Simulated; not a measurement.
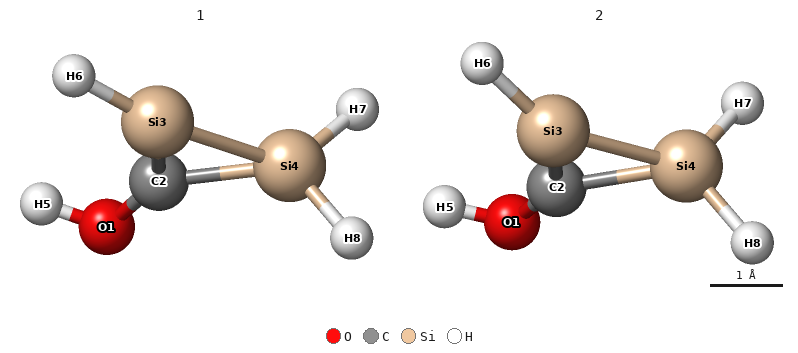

Two geometries of CH₄OSi₂, drawn at one scale. One is the start of a relaxation, the other its converged end. Style: ball-and-stick. Shown from a free direction.

All numbers below come from an electronic-structure code, RKS PBE0-D4/def2-SVP. (no spin polarisation; force threshold 0.02 eV/Å; at most 40 steps)

Question: Which of the two is the end point?

Answer: Structure 2 is the relaxed one. The run prepares the start of a later molecular dynamics calculation, from a guessed geometry. After 6 accepted moves (7 points after the start) the energy has fallen by 23.7 kJ/mol. The largest force component goes from 1.8 to 0.0056 eV/Å. The line search rejected the trial step at point 3 of the run, counted from 0. The largest move after the best rigid fit is that of H6, 0.22 Å. Largest moves by element: H 0.22 Å, Si 0.13 Å, O 0.12 Å, C 0.09 Å. Near-neighbour distances that change, for instance: Si3–Si4 2.309 → 2.235 Å, O1–C2 1.387 → 1.330 Å, C2–Si3 1.799 → 1.754 Å, Si3–H6 1.476 → 1.497 Å. Among the angles between lasting bonds that change: Si4–Si3–H6 168.2° → 153.9°, C2–Si4–H7 125.3° → 116.9°, C2–Si3–H6 126.3° → 131.8°.

Timing: the PBE0-D4/def2-SVP relaxation behind this (8 atoms in its input) took 29 s of wall time on one thread of Arm Neoverse V1, with a peak memory of 0.16 GiB. The command was `dft run input.yaml --threads 1 --pin off --max-ram 2048MiB --backend cpu --events-out ev --progress --plain --runs-dir out`. The host was shared with other jobs. The program was a development build.
